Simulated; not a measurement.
**CH₉NSi: geometry relaxation (part 1 of 2)**

System: CH₉NSi.
Method: RKS PBE/6-31G*.

The input holds or restrains some coordinates. It belongs to a series of runs on one base structure; here: pulled along the bonds that form and break, towards end A. Figures and captions count atoms from 1; the log counts them from 0 in places.

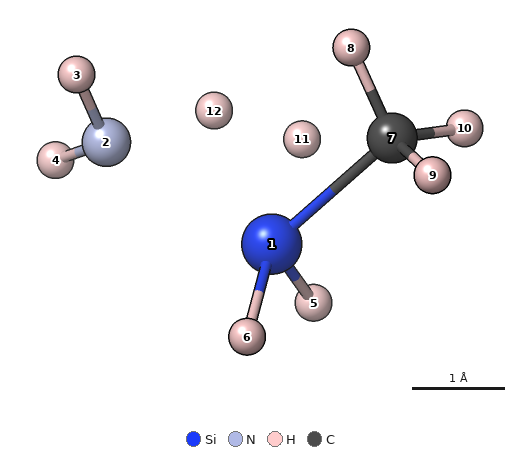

**Figure 1.** The input geometry (ball-and-stick view, seen at a tilt; atoms are numbered from 1 in the order of the input). Bond lengths as drawn: C–H 1.11 Å, C–Si 1.87 Å, H–N 1.06 Å and H–Si 1.46 Å.

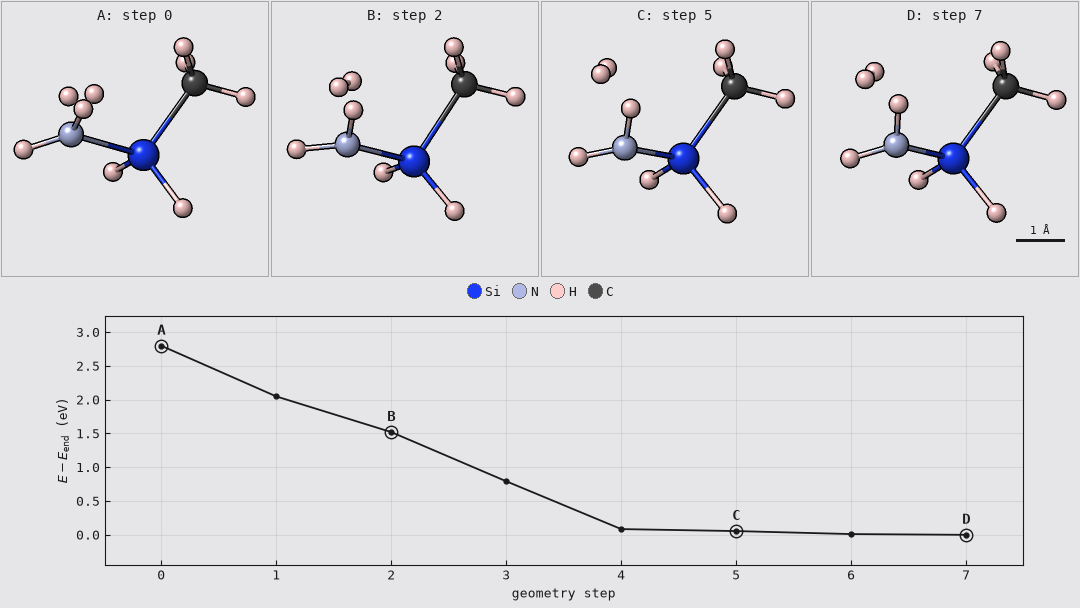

**Figure 2.** Frames of the restrained relaxation (ball-and-stick view, seen at a tilt) above the curves, on which the letters mark them (the first geometry is step 0 here and step 1 in the log).

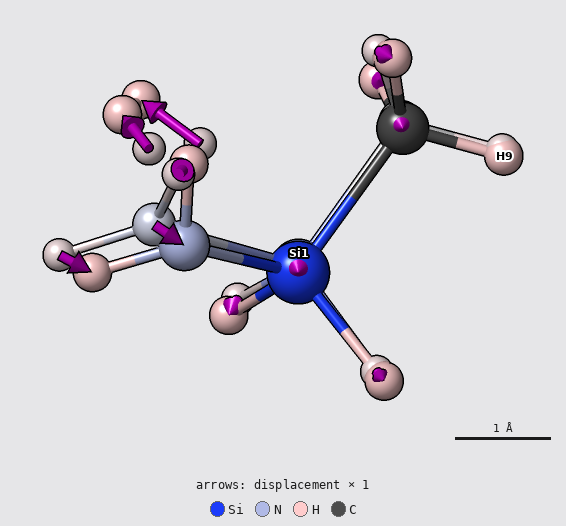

**Figure 3.** Start (faint) and end (solid) with the displacements as pink arrows, at true length (ball-and-stick view, seen at a tilt). The two geometries are laid on each other by the best rigid fit. H11 moves most after the best rigid fit: 0.82 Å. Largest moves by element: H 0.82 Å, N 0.39 Å, Si 0.20 Å, C 0.15 Å. Among the contacts that change: Si1–N2 2.170 → 1.790 Å, H11–H12 1.018 → 0.713 Å, Si1–H5 1.460 → 1.502 Å, N2–H3 1.060 → 1.020 Å. New bonds form: H11–H12 (1.02 → 0.71 Å). Among the angles that change: H3–N2–H4 120.0° → 111.0°, H5–Si1–H6 109.5° → 105.6°, H5–Si1–C7 109.5° → 113.0°. Over 7 geometry steps the energy falls by 2.798 eV. The largest force component goes from 2.3 to 1.2 eV/Å. (Atoms are counted from 1 in the order of the input.)

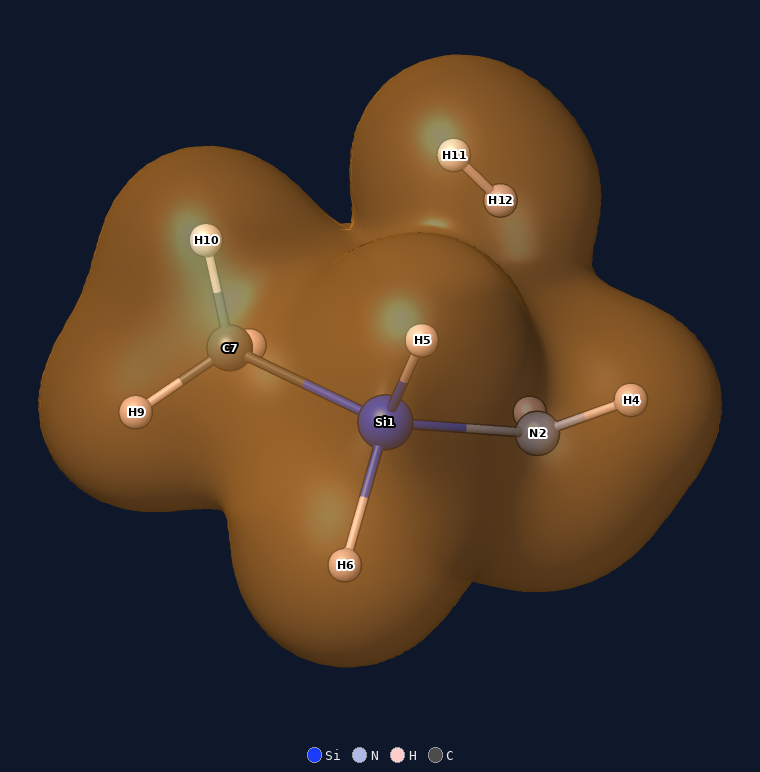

**Figure 4.** Isosurface of the electron density at 0.05 e/Å³ (orange), seen at a tilt. At this value the surface is in one piece. On the grid the lowest density along these lines, outside the cores, is 0.12 e/Å³ (Si···H, 2.52 Å), 0.75 e/Å³ (Si–N, 1.79 Å), 0.77 e/Å³ (C–Si, 1.90 Å) and 1.8 e/Å³ (H–H, 0.71 Å).

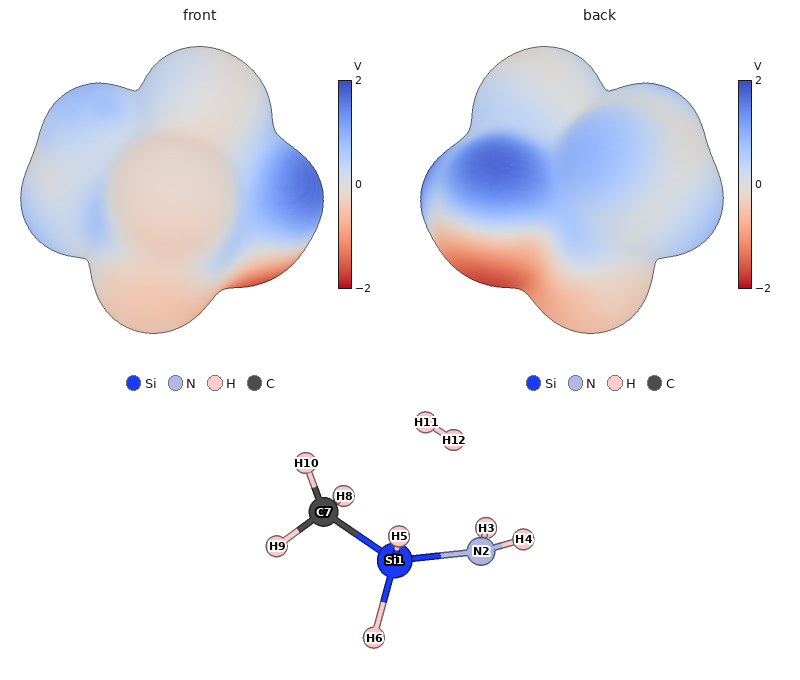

**Figure 5.** The molecular electrostatic potential painted on the density surface at 0.002 e/bohr³, seen at a tilt and from behind; the colour scale runs from red (negative) to blue (positive). The bare structure is drawn below in the same view. A positive charge is drawn to the negative regions and a negative charge to the positive ones.

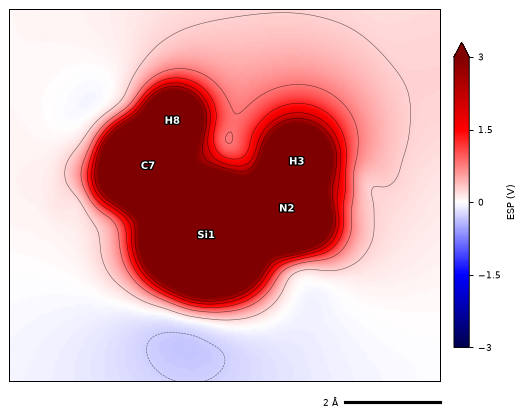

**Figure 6.** Electrostatic potential on the plane of atoms N2, Si1 and C7. Atoms in the plane: Si, N, H and C.

The input that produced these results follows, with the program's output.

## The input
```yaml
crystal:
  periodic: [false, false, false]
  atoms:
    - { symbol: Si, position_ang: [0.0, 0.0, 0.0] }
    - { symbol: "N", position_ang: [0.0, 0.0, 2.17] }
    - { symbol: H, position_ang: [-0.877, -0.2713, 2.7] }
    - { symbol: H, position_ang: [0.877, 0.2713, 2.7] }
    - { symbol: H, position_ang: [1.3768, 0.0, -0.4862] }
    - { symbol: H, position_ang: [-0.6877, 1.1914, -0.4862] }
    - { symbol: C, position_ang: [-0.8808, -1.5259, -0.6227] }
    - { symbol: H, position_ang: [-1.3804, -2.0377, 0.2261] }
    - { symbol: H, position_ang: [-1.6409, -1.2332, -1.3768] }
    - { symbol: H, position_ang: [-0.1449, -2.2146, -1.0879] }
    - { symbol: H, position_ang: [0.9186, -1.3949, 0.555] }
    - { symbol: H, position_ang: [0.7292, -1.1073, 1.5131] }
basis:
  gaussian: { orbitals: "6-31G*" }
hamiltonian:
  xc: pbe
relax:
  f_tol: 0.15
  max_steps: 25
  restrain:
    - { distance: [0, 10], at: 2.66, k: 30.0 }
    - { distance: [11, 1], at: 2.26, k: 30.0 }
    - { distance: [0, 1], at: 1.82, k: 30.0 }
    - { distance: [11, 10], at: 0.66, k: 30.0 }
output:
  orbitals: {}
```

Run as:
```bash
dft run input.yaml --threads 1 --pin off --max-ram 2048MiB --backend cpu --events-out ev --progress --plain --runs-dir out
```

## Output
```
The last accepted step is kept in [file] (removed where the run ends without a failure and the disk answers)
Engine: dft, x86_64-unknown-linux-gnu
Functional definition: PBE
  parameter kappa = 0.804
  parameter beta = 0.06672455060314922
  exchange = pbe_x(kappa = kappa, mu = beta*pi^2/3)
  correlation = pbe_c(beta = beta)
965 factors; their error is unknown
mean field evaluation 1: about -10528.5617 eV, gradient 7.2e1 eV
mean field evaluation 2: about -10493.2079 eV, gradient 1.3e2 eV
mean field evaluation 4: about -10539.4219 eV, gradient 9.6e0 eV
mean field evaluation 8: about -10539.5911 eV, gradient 2.2e-1 eV
mean field evaluation 16: about -10539.5912 eV, gradient 1.5e-5 eV
mean field -10539.59120985 eV, -387.3228329705 hartree, gradient 1.5e-5 eV, S^2 0.000000; 0 other end points of the search recorded, 0 dependent functions left out
the calculation of the forces begins
reference -10539.59123919 eV, -387.3228340486 hartree; 18, 18 occupied and 49, 49 virtual orbitals, 965 factors
relax step   1: F+E_penalty+E_count = -10539.59120985 eV  Δ(F+E_penalty+E_count) = +0.000e0 eV  max|allowed force component| = 2.316e0 eV/Å  E_restraint = 25.04532833 eV  max|allowed force component, restraints' pulls added| = 2.194e1 eV/Å  Δτ_max = 0.0000 Å  (26 SCF iters, accepted)
  distance Si 0 - H 10 = 1.7600 Å
  distance H 11 - N 1 = 1.4796 Å
  distance Si 0 - N 1 = 2.1700 Å
  distance H 11 - H 10 = 1.0181 Å
these checks for a lower state are left out or cut short: starts, cluster_reference, orbital_swaps, neighbouring_geometries, increment
965 factors; their error is unknown
mean field -10540.34091762 eV, -387.3503842230 hartree, gradient 1.4e-5 eV, S^2 0.000000; 0 other end points of the search recorded, 0 dependent functions left out
the calculation of the forces begins
reference -10540.34094757 eV, -387.3503853235 hartree; 18, 18 occupied and 49, 49 virtual orbitals, 965 factors
relax step   2: F+E_penalty+E_count = -10540.34091762 eV  Δ(F+E_penalty+E_count) = -7.497e-1 eV  max|allowed force component| = 3.089e0 eV/Å  E_restraint = 11.50035299 eV  max|allowed force component, restraints' pulls added| = 1.497e1 eV/Å  Δτ_max = 0.1948 Å  (33 SCF iters, accepted)
  distance Si 0 - H 10 = 2.0406 Å
  distance H 11 - N 1 = 1.7339 Å
  distance Si 0 - N 1 = 2.0999 Å
  distance H 11 - H 10 = 0.8273 Å
these checks for a lower state are left out or cut short: starts, cluster_reference, orbital_swaps, neighbouring_geometries, increment
965 factors; their error is unknown
mean field evaluation 32: about -10540.8689 eV, gradient 1.3e-5 eV
mean field -10540.86889758 eV, -387.3697871283 hartree, gradient 1.3e-5 eV, S^2 0.000000; 0 other end points of the search recorded, 0 dependent functions left out
the calculation of the forces begins
reference -10540.86892778 eV, -387.3697882383 hartree; 18, 18 occupied and 49, 49 virtual orbitals, 965 factors
relax step   3: F+E_penalty+E_count = -10540.86889758 eV  Δ(F+E_penalty+E_count) = -5.280e-1 eV  max|allowed force component| = 3.983e0 eV/Å  E_restraint = 2.87551535 eV  max|allowed force component, restraints' pulls added| = 9.299e0 eV/Å  Δτ_max = 0.1946 Å  (33 SCF iters, accepted)
  distance Si 0 - H 10 = 2.3189 Å
  distance H 11 - N 1 = 2.0394 Å
  distance Si 0 - N 1 = 1.9778 Å
  distance H 11 - H 10 = 0.7022 Å
these checks for a lower state are left out or cut short: starts, cluster_reference, orbital_swaps, neighbouring_geometries, increment
965 factors; their error is unknown
mean field -10541.59685605 eV, -387.3965391088 hartree, gradient 2.1e-5 eV, S^2 0.000000; 0 other end points of the search recorded, 0 dependent functions left out
the calculation of the forces begins
reference -10541.59688603 eV, -387.3965402106 hartree; 18, 18 occupied and 49, 49 virtual orbitals, 965 factors
relax step   4: F+E_penalty+E_count = -10541.59685605 eV  Δ(F+E_penalty+E_count) = -7.280e-1 eV  max|allowed force component| = 2.513e0 eV/Å  E_restraint = 0.38306943 eV  max|allowed force component, restraints' pulls added| = 4.207e0 eV/Å  Δτ_max = 0.1948 Å  (27 SCF iters, accepted)
  distance Si 0 - H 10 = 2.5223 Å
  distance H 11 - N 1 = 2.2050 Å
  distance Si 0 - N 1 = 1.8631 Å
  distance H 11 - H 10 = 0.7012 Å
these checks for a lower state are left out or cut short: starts, cluster_reference, orbital_swaps, neighbouring_geometries, increment
965 factors; their error is unknown
mean field -10542.30467827 eV, -387.4225510957 hartree, gradient 1.4e-5 eV, S^2 0.000000; 0 other end points of the search recorded, 0 dependent functions left out
the calculation of the forces begins
reference -10542.30470785 eV, -387.4225521826 hartree; 18, 18 occupied and 49, 49 virtual orbitals, 965 factors
relax step   5: F+E_penalty+E_count = -10542.30467827 eV  Δ(F+E_penalty+E_count) = -7.078e-1 eV  max|allowed force component| = 1.239e0 eV/Å  E_restraint = 0.05766613 eV  max|allowed force component, restraints' pulls added| = 1.114e0 eV/Å  Δτ_max = 0.1963 Å  (28 SCF iters, accepted)
  distance Si 0 - H 10 = 2.6625 Å
  distance H 11 - N 1 = 2.2798 Å
  distance Si 0 - N 1 = 1.7935 Å
  distance H 11 - H 10 = 0.7124 Å
these checks for a lower state are left out or cut short: starts, cluster_reference, orbital_swaps, neighbouring_geometries, increment
965 factors; their error is unknown
mean field -10542.33412962 eV, -387.4236334127 hartree, gradient 1.4e-5 eV, S^2 0.000000; 0 other end points of the search recorded, 0 dependent functions left out
the calculation of the forces begins
reference -10542.33415902 eV, -387.4236344931 hartree; 18, 18 occupied and 49, 49 virtual orbitals, 965 factors
```

Run time: the PBE/6-31G* relaxation behind this (12 atoms in its input) took 14 s of wall time on one thread of Intel Xeon Platinum 8488C (Sapphire Rapids), with a peak memory of 0.15 GiB. The host was shared with other jobs. The program was a development build.
